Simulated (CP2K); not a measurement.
# NEXAFS of 4-acetylpyridine from linear-response TDDFT, part 2 of 3

Where do the core excitations of 4-acetylpyridine lie (C K edge), and which settings decide that?

CP2K 2026.2; core excitations of 4-acetylpyridine by linear-response TDDFT with core-valence separation.

So far. Step 2 (Relaxing the start structure): The optimisation converged. Bond lengths (Å): C1–C2 1.513, C2–O3 1.230, C2–C4 1.505, C4–C5 1.402, C4–C9 1.401, C5–C6 1.394, C6–N7 1.348, N7–C8 1.343, C8–C9 1.397, C–H 1.089 to 1.100.

## 4. GW2X correction, C K edge

Level of this step: core excitations by linear-response TDDFT with core-valence separation, all-electron GAPW, PBEh(45%), GW2X correction of the core level (CP2K).

Changed: GW2X switched on. The orbitals of the earlier run with this functional and basis are copied in, so most of the SCF is skipped.

run.inp reads:

```
&GLOBAL
  PROJECT mol
  RUN_TYPE ENERGY
  PRINT_LEVEL LOW
  PREFERRED_DIAG_LIBRARY SCALAPACK
&END GLOBAL
&FORCE_EVAL
  &DFT
    BASIS_SET_FILE_NAME EMSL_BASIS_SETS
    POTENTIAL_FILE_NAME POTENTIAL
    AUTO_BASIS RI_XAS MEDIUM
    CHARGE 0
    &MGRID
      CUTOFF 300
      REL_CUTOFF 50
      NGRIDS 5
    &END MGRID
    &QS
      METHOD GAPW
    &END QS
    &POISSON
      PERIODIC NONE
      PSOLVER WAVELET
    &END POISSON
    &SCF
      SCF_GUESS RESTART
      EPS_SCF 1.0E-07
      MAX_SCF 60
    &END SCF
    &XC
      &XC_FUNCTIONAL
        &HYB_GGA_XC_PBEH
          _BETA 0.45
        &END HYB_GGA_XC_PBEH
      &END XC_FUNCTIONAL
      &HF
        FRACTION 0.45
        &MEMORY
          MAX_MEMORY 4800
        &END MEMORY
      &END HF
    &END XC
    &XAS_TDP
      &DONOR_STATES
        DEFINE_EXCITED BY_INDEX
        ATOM_LIST 1 2 4 5 6
        STATE_TYPES 1s 1s 1s 1s 1s
        N_SEARCH 9
        LOCALIZE
      &END DONOR_STATES
      TAMM_DANCOFF T
      N_EXCITED 30
      GRID C 150 200
      &KERNEL
        RI_REGION 3
        &XC_FUNCTIONAL
          &HYB_GGA_XC_PBEH
            _BETA 0.45
          &END HYB_GGA_XC_PBEH
        &END XC_FUNCTIONAL
        &EXACT_EXCHANGE
          FRACTION 0.45
        &END EXACT_EXCHANGE
      &END KERNEL
      &GW2X
      &END GW2X
    &END XAS_TDP
    &LOCALIZE
    &END LOCALIZE
  &END DFT
  &SUBSYS
    &CELL
      ABC 15 15 15
      PERIODIC NONE
    &END CELL
    &TOPOLOGY
      &CENTER_COORDINATES
      &END CENTER_COORDINATES
    &END TOPOLOGY
    &COORD
      C    -2.362884    0.668861   -0.580702
      C    -1.544379   -0.464413   -0.002506
      O    -2.073199   -1.509327    0.372590
      C    -0.053725   -0.288246    0.107097
      C     0.721953   -1.328517    0.636960
      C     2.100336   -1.151812    0.747515
      N     2.744808   -0.028820    0.373732
      C     1.993599    0.959289   -0.138998
      C     0.606845    0.881011   -0.292719
      H    -3.417725    0.380154   -0.594159
      H    -2.033157    0.908415   -1.602231
      H    -2.240142    1.583250    0.018339
      H     0.235429   -2.250463    0.952945
      H     2.727193   -1.946811    1.158602
      H     2.530579    1.862024   -0.440517
      H     0.064467    1.725404   -0.715947
    &END COORD
    &KIND C
      BASIS_SET aug-cc-pVDZ
      POTENTIAL ALL
    &END KIND
    &KIND O
      BASIS_SET aug-cc-pVDZ
      POTENTIAL ALL
    &END KIND
    &KIND N
      BASIS_SET aug-cc-pVDZ
      POTENTIAL ALL
    &END KIND
    &KIND H
      BASIS_SET aug-cc-pVDZ
      POTENTIAL ALL
    &END KIND
  &END SUBSYS
&END FORCE_EVAL
```

Launch:

```
> OMP_NUM_THREADS=2 cp2k.psmp -i run.inp -o run.out
```

Numbers of over 12 decimals in the logs are rounded to 6 here.

The program printed:

```text
 [... SCF ...]
 Total energy:                                              -400.541615
 [...]
  # Start of calculations for donor state of type 1s for atom   4 of kind C
    The following localized MO(s) have been associated with the donor state(s)
    based on the overlap with the components of a minimal STO basis:
                                             Spin   MO index     overlap(sum)
                                                1          6          0.97382
    The next best overlap for spin 1 is 0.00000 for MO with index    1
    Mulliken population analysis retricted to the associated MO(s) yields:
                                                  Spin  MO index     charge
                                                     1         6      0.972
    - GW2X correction for donor MO with spin  1 and MO index    6:
                             iteration                convergence (eV)
                                     1                       11.370003
                                     2                        2.133550
                                     3                        0.029287
                                     4                        0.000005
      Final GW2X shift for this donor MO (eV):   5.573052
    Calculations done:
    First singlet XAS excitation energy (eV):                286.512144
    Ionization potentials for XPS (GW2X):                    292.679010
  # Start of calculations for donor state of type 1s for atom   5 of kind C
    The following localized MO(s) have been associated with the donor state(s)
    based on the overlap with the components of a minimal STO basis:
                                             Spin   MO index     overlap(sum)
                                                1          8          0.97121
    The next best overlap for spin 1 is 0.00000 for MO with index    1
    Mulliken population analysis retricted to the associated MO(s) yields:
                                                  Spin  MO index     charge
                                                     1         8      0.969
    - GW2X correction for donor MO with spin  1 and MO index    8:
                             iteration                convergence (eV)
[...]
Final GW2X shift for this donor MO (eV):   5.848902
    Calculations done:
    First singlet XAS excitation energy (eV):                286.624476
    Ionization potentials for XPS (GW2X):                    292.477684
  # Computing the RI 3-center Exchange integrals for batch    2(/   3) of 1 atoms of kind: C
  # Start of calculations for donor state of type 1s for atom   6 of kind C
    The following localized MO(s) have been associated with the donor state(s)
    based on the overlap with the components of a minimal STO basis:
                                             Spin   MO index     overlap(sum)
[...]
The next best overlap for spin 1 is 0.00000 for MO with index    1
    Mulliken population analysis retricted to the associated MO(s) yields:
                                                  Spin  MO index     charge
[...]
- GW2X correction for donor MO with spin  1 and MO index    5:
                             iteration                convergence (eV)
[...]
Final GW2X shift for this donor MO (eV):   5.833449
    Calculations done:
    First singlet XAS excitation energy (eV):                287.463419
    Ionization potentials for XPS (GW2X):                    293.142966
  # Computing the RI 3-center Exchange integrals for batch    3(/   3) of 2 atoms of kind: C
  # Start of calculations for donor state of type 1s for atom   1 of kind C
    The following localized MO(s) have been associated with the donor state(s)
    based on the overlap with the components of a minimal STO basis:
                                             Spin   MO index     overlap(sum)
[...]
The next best overlap for spin 1 is 0.00000 for MO with index    1
    Mulliken population analysis retricted to the associated MO(s) yields:
                                                  Spin  MO index     charge
[...]
- GW2X correction for donor MO with spin  1 and MO index    9:
                             iteration                convergence (eV)
[...]
Final GW2X shift for this donor MO (eV):   6.403370
    Calculations done:
    First singlet XAS excitation energy (eV):                288.489869
    Ionization potentials for XPS (GW2X):                    292.782117
  # Start of calculations for donor state of type 1s for atom   2 of kind C
    The following localized MO(s) have been associated with the donor state(s)
    based on the overlap with the components of a minimal STO basis:
                                             Spin   MO index     overlap(sum)
                                                1          3          0.99027
    The next best overlap for spin 1 is 0.00000 for MO with index    1
    Mulliken population analysis retricted to the associated MO(s) yields:
                                                  Spin  MO index     charge
                                                     1         3      0.990
    - GW2X correction for donor MO with spin  1 and MO index    3:
                             iteration                convergence (eV)
[...]
3                        0.011862
                                     4                        0.000001
      Final GW2X shift for this donor MO (eV):   6.361398
    Calculations done:
    First singlet XAS excitation energy (eV):                288.085346
    Ionization potentials for XPS (GW2X):                    295.382539
  !===========================================================================!
  !     End of TDDFPT driven X-rays absorption spectroscopy calculations      !
  !===========================================================================!
 ENERGY| Total FORCE_EVAL ( QS ) energy [hartree]           -398.489188
```

Wall time 87 s (2 threads of Arm Neoverse V1, shared host); peak memory 4.6 GiB.

The closing ENERGY line (-398.489 Ha) differs from the SCF total energy (-400.542 Ha); it is printed after the GW2X step and isn't used here.

Against PBEh(45%) in aug-cc-pVDZ, the leading lines move by +6.40 eV (C1, to 290.81), +6.36 eV (C2, to 288.08), +5.57 eV (C4, to 286.51), +5.84 eV (C5, to 286.62) and +5.83 eV (C6, to 287.46).

```csv
atom,GW2X shift (eV),core ionisation energy (eV),leading line (eV),term value (eV)
C1,6.40,292.78,290.81,1.97
C2,6.36,295.38,288.08,7.30
C4,5.57,292.68,286.51,6.17
C5,5.85,292.48,286.62,5.86
C6,5.83,293.14,287.46,5.68
```

## 5. Another basis, C K edge

Changed: basis from aug-cc-pVDZ to 6-311G**.

run.inp reads:

```
&GLOBAL
  PROJECT mol
  RUN_TYPE ENERGY
  PRINT_LEVEL LOW
  PREFERRED_DIAG_LIBRARY SCALAPACK
&END GLOBAL
&FORCE_EVAL
  &DFT
    BASIS_SET_FILE_NAME EMSL_BASIS_SETS
    POTENTIAL_FILE_NAME POTENTIAL
    AUTO_BASIS RI_XAS MEDIUM
    CHARGE 0
    &MGRID
      CUTOFF 300
      REL_CUTOFF 50
      NGRIDS 5
    &END MGRID
    &QS
      METHOD GAPW
    &END QS
    &POISSON
      PERIODIC NONE
      PSOLVER WAVELET
    &END POISSON
    &SCF
      SCF_GUESS ATOMIC
      EPS_SCF 1.0E-07
      MAX_SCF 60
    &END SCF
    &XC
      &XC_FUNCTIONAL
        &HYB_GGA_XC_PBEH
          _BETA 0.45
        &END HYB_GGA_XC_PBEH
      &END XC_FUNCTIONAL
      &HF
        FRACTION 0.45
        &MEMORY
          MAX_MEMORY 4800
        &END MEMORY
      &END HF
    &END XC
    &XAS_TDP
      &DONOR_STATES
        DEFINE_EXCITED BY_INDEX
        ATOM_LIST 1 2 4 5 6
        STATE_TYPES 1s 1s 1s 1s 1s
        N_SEARCH 9
        LOCALIZE
      &END DONOR_STATES
      TAMM_DANCOFF T
      N_EXCITED 30
      GRID C 150 200
      &KERNEL
        RI_REGION 3
        &XC_FUNCTIONAL
          &HYB_GGA_XC_PBEH
            _BETA 0.45
          &END HYB_GGA_XC_PBEH
        &END XC_FUNCTIONAL
        &EXACT_EXCHANGE
          FRACTION 0.45
        &END EXACT_EXCHANGE
      &END KERNEL
    &END XAS_TDP
    &LOCALIZE
    &END LOCALIZE
  &END DFT
  &SUBSYS
    &CELL
      ABC 15 15 15
      PERIODIC NONE
    &END CELL
    &TOPOLOGY
      &CENTER_COORDINATES
      &END CENTER_COORDINATES
    &END TOPOLOGY
    &COORD
      C    -2.362884    0.668861   -0.580702
      C    -1.544379   -0.464413   -0.002506
      O    -2.073199   -1.509327    0.372590
      C    -0.053725   -0.288246    0.107097
      C     0.721953   -1.328517    0.636960
      C     2.100336   -1.151812    0.747515
      N     2.744808   -0.028820    0.373732
      C     1.993599    0.959289   -0.138998
      C     0.606845    0.881011   -0.292719
      H    -3.417725    0.380154   -0.594159
      H    -2.033157    0.908415   -1.602231
      H    -2.240142    1.583250    0.018339
      H     0.235429   -2.250463    0.952945
      H     2.727193   -1.946811    1.158602
      H     2.530579    1.862024   -0.440517
      H     0.064467    1.725404   -0.715947
    &END COORD
    &KIND C
      BASIS_SET 6-311G**
      POTENTIAL ALL
    &END KIND
    &KIND O
      BASIS_SET 6-311G**
      POTENTIAL ALL
    &END KIND
    &KIND N
      BASIS_SET 6-311G**
      POTENTIAL ALL
    &END KIND
    &KIND H
      BASIS_SET 6-311G**
      POTENTIAL ALL
    &END KIND
  &END SUBSYS
&END FORCE_EVAL
```

The program printed:

```text
 [... SCF ...]
 Total energy:                                              -400.578489
 [...]
  # Start of calculations for donor state of type 1s for atom   4 of kind C
    The following localized MO(s) have been associated with the donor state(s)
    based on the overlap with the components of a minimal STO basis:
                                             Spin   MO index     overlap(sum)
                                                1          6          0.99916
[...]
Mulliken population analysis retricted to the associated MO(s) yields:
                                                  Spin  MO index     charge
                                                     1         3      1.000
    Calculations done:
    First singlet XAS excitation energy (eV):                281.486203
  !===========================================================================!
  !     End of TDDFPT driven X-rays absorption spectroscopy calculations      !
  !===========================================================================!
 ENERGY| Total FORCE_EVAL ( QS ) energy [hartree]           -400.578489
```

The job ended after 1.7 min (2 threads; peak memory 2.3 GiB).

Against PBEh(45%) in aug-cc-pVDZ, the leading lines move by -0.03 eV (C1, to 284.38), -0.23 eV (C2, to 281.49), -0.19 eV (C4, to 280.75), -0.20 eV (C5, to 280.58) and -0.27 eV (C6, to 281.36); the strength of C1's goes from 0.0136 to 0.0130. The next line of C1 over the strength cut lies 0.30 eV higher, against 0.41.

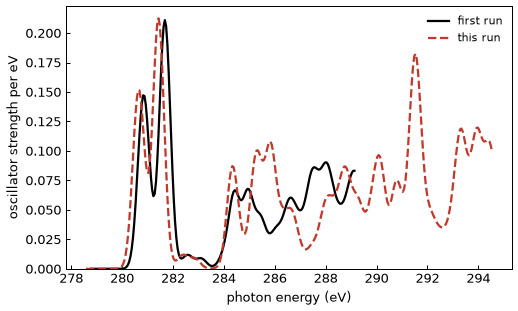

This run beside the first.

## 6. Full TDDFT, C K edge

Changed: the Tamm–Dancoff approximation dropped. The orbitals of the earlier run with this functional and basis are copied in, so most of the SCF is skipped.

run.inp reads:

```
&GLOBAL
  PROJECT mol
  RUN_TYPE ENERGY
  PRINT_LEVEL LOW
  PREFERRED_DIAG_LIBRARY SCALAPACK
&END GLOBAL
&FORCE_EVAL
  &DFT
    BASIS_SET_FILE_NAME EMSL_BASIS_SETS
    POTENTIAL_FILE_NAME POTENTIAL
    AUTO_BASIS RI_XAS MEDIUM
    CHARGE 0
    &MGRID
      CUTOFF 300
      REL_CUTOFF 50
      NGRIDS 5
    &END MGRID
    &QS
      METHOD GAPW
    &END QS
    &POISSON
      PERIODIC NONE
      PSOLVER WAVELET
    &END POISSON
    &SCF
      SCF_GUESS RESTART
      EPS_SCF 1.0E-07
      MAX_SCF 60
    &END SCF
    &XC
      &XC_FUNCTIONAL
        &HYB_GGA_XC_PBEH
          _BETA 0.45
        &END HYB_GGA_XC_PBEH
      &END XC_FUNCTIONAL
      &HF
        FRACTION 0.45
        &MEMORY
          MAX_MEMORY 4800
        &END MEMORY
      &END HF
    &END XC
    &XAS_TDP
      &DONOR_STATES
        DEFINE_EXCITED BY_INDEX
        ATOM_LIST 1 2 4 5 6
        STATE_TYPES 1s 1s 1s 1s 1s
        N_SEARCH 9
        LOCALIZE
      &END DONOR_STATES
      TAMM_DANCOFF F
      N_EXCITED 30
      GRID C 150 200
      &KERNEL
        RI_REGION 3
        &XC_FUNCTIONAL
          &HYB_GGA_XC_PBEH
            _BETA 0.45
          &END HYB_GGA_XC_PBEH
        &END XC_FUNCTIONAL
        &EXACT_EXCHANGE
          FRACTION 0.45
        &END EXACT_EXCHANGE
      &END KERNEL
    &END XAS_TDP
    &LOCALIZE
    &END LOCALIZE
  &END DFT
  &SUBSYS
    &CELL
      ABC 15 15 15
      PERIODIC NONE
    &END CELL
    &TOPOLOGY
      &CENTER_COORDINATES
      &END CENTER_COORDINATES
    &END TOPOLOGY
    &COORD
      C    -2.362884    0.668861   -0.580702
      C    -1.544379   -0.464413   -0.002506
      O    -2.073199   -1.509327    0.372590
      C    -0.053725   -0.288246    0.107097
      C     0.721953   -1.328517    0.636960
      C     2.100336   -1.151812    0.747515
      N     2.744808   -0.028820    0.373732
      C     1.993599    0.959289   -0.138998
      C     0.606845    0.881011   -0.292719
      H    -3.417725    0.380154   -0.594159
      H    -2.033157    0.908415   -1.602231
      H    -2.240142    1.583250    0.018339
      H     0.235429   -2.250463    0.952945
      H     2.727193   -1.946811    1.158602
      H     2.530579    1.862024   -0.440517
      H     0.064467    1.725404   -0.715947
    &END COORD
    &KIND C
      BASIS_SET aug-cc-pVDZ
      POTENTIAL ALL
    &END KIND
    &KIND O
      BASIS_SET aug-cc-pVDZ
      POTENTIAL ALL
    &END KIND
    &KIND N
      BASIS_SET aug-cc-pVDZ
      POTENTIAL ALL
    &END KIND
    &KIND H
      BASIS_SET aug-cc-pVDZ
      POTENTIAL ALL
    &END KIND
  &END SUBSYS
&END FORCE_EVAL
```

The program printed:

```text
 [... SCF ...]
 Total energy:                                              -400.541615
 [...]
  # Start of calculations for donor state of type 1s for atom   4 of kind C
    The following localized MO(s) have been associated with the donor state(s)
    based on the overlap with the components of a minimal STO basis:
                                             Spin   MO index     overlap(sum)
                                                1          6          0.97382
[...]
Mulliken population analysis retricted to the associated MO(s) yields:
                                                  Spin  MO index     charge
                                                     1         3      0.990
    Calculations done:
    First singlet XAS excitation energy (eV):                281.722769
  !===========================================================================!
  !     End of TDDFPT driven X-rays absorption spectroscopy calculations      !
  !===========================================================================!
 ENERGY| Total FORCE_EVAL ( QS ) energy [hartree]           -400.541615
```

Wall time 81 s (2 threads); peak memory 4.2 GiB.

Against PBEh(45%) in aug-cc-pVDZ, the leading lines move by 0.00 eV (C1, to 284.41), 0.00 eV (C2, to 281.72), 0.00 eV (C4, to 280.94), -0.01 eV (C5, to 280.77) and 0.00 eV (C6, to 281.63).

(Continued in part 3 of 3.)

[Banner, clock and machine lines of the logs are left out without a mark of their own.]

[Logs are printed without paths, hosts, clocks, repeated set-up lines and the standing remarks that a program may print on its own settings, such as how far it seeks lower states.]

[Hosts, paths, dates, database ids (printed as entryN), source tags and the programs' standing remarks are cut or masked in the printed files.]
